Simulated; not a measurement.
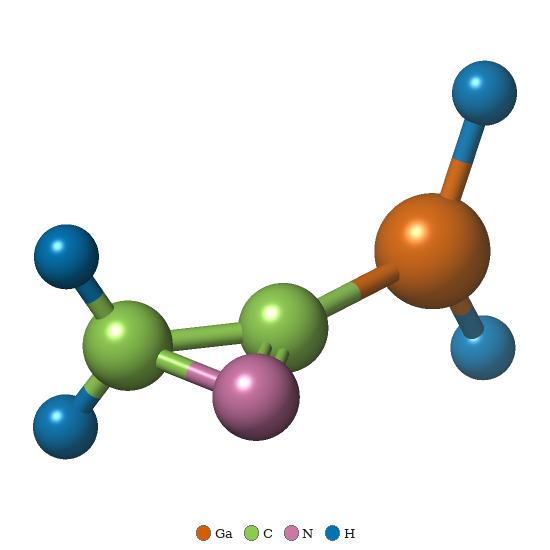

The structure as it stands in the input.

The calculation was set up as follows.

```yaml
crystal:
  periodic: [false, false, false]
  atoms:
    - {symbol: Ga, position_ang: [-0.841841, 1.531505, -0.197608]}
    - {symbol: C, position_ang: [0.342244, 0.035454, 0.207982]}
    - {symbol: N, position_ang: [1.407308, -0.338031, 0.761668]}
    - {symbol: C, position_ang: [0.614285, -1.409534, 0.087518]}
    - {symbol: H, position_ang: [-0.626460, 2.281471, -1.548706]}
    - {symbol: H, position_ang: [-2.004684, 1.827155, 0.799458]}
    - {symbol: H, position_ang: [1.015126, -1.811974, -0.838622]}
    - {symbol: H, position_ang: [0.094012, -2.116036, 0.728301]}
basis:
  gaussian: {orbitals: "6-31G*"}
hamiltonian: {xc: {name: r2SCAN}}
md: {timestep: 2 fs, n_steps: 30, ensemble: nve, temperature: 1500, initial_velocities: maxwell_boltzmann, seed: 42}
```

It was started with:

```sh
dft run in.yaml --threads 2 --pin off --events-out ev --progress --plain --max-ram 4352MiB
```

Output (its end):

```
mean field -55993.69532792 eV, -2057.7303494112 hartree, gradient 1.7e-5 eV, S^2 0.000000; 1 other end points of the search recorded, 0 dependent functions left out
the calculation of the forces begins
reference -55993.69534194 eV, -2057.7303499265 hartree; 27, 27 occupied and 61, 61 virtual orbitals, 1074 factors
md step    30: t =    60.00 fs  T =   738.5 K  F+E_penalty+E_count = -55993.69532792 eV  E_kin = 0.572733 eV  conserved = -55993.12259534 eV  (52 SCF iters)
Total energy: -55993.69534194 eV, -2057.7303499265 hartree
Atom 0 at    -0.816425     1.463055    -0.203544 Å, force    -2.071376     1.386615     0.196796 eV/Å
Atom 1 at     0.495904     0.248471     0.348542 Å, force    -4.171694     2.592237    -1.409048 eV/Å
Atom 2 at     1.442883    -0.368678     0.741673 Å, force     4.400576    -3.107947     1.339412 eV/Å
Atom 3 at     0.395720    -1.233462     0.034600 Å, force    -0.512996     0.942636     0.640268 eV/Å
Atom 4 at    -0.935462     2.456883    -1.464612 Å, force     0.529899    -0.644752     0.301913 eV/Å
Atom 5 at    -2.277915     1.488744     0.600114 Å, force     1.124205    -0.286556    -0.320053 eV/Å
Atom 6 at     0.439055    -1.378801    -1.021328 Å, force     0.619130    -0.880091    -0.612882 eV/Å
Atom 7 at    -0.226636    -1.861979     0.670397 Å, force     0.082256    -0.002143    -0.136405 eV/Å
Dipole moment:    -0.250054     0.031619    -0.209117 e Å
```

Self-consistency was reached.

Time and hardware: the run behind this (8 atoms in its input) took 66 s of wall time on 2 threads of Intel Xeon at 2.6 GHz. The host was shared, so the time is rough. The program was a development build.
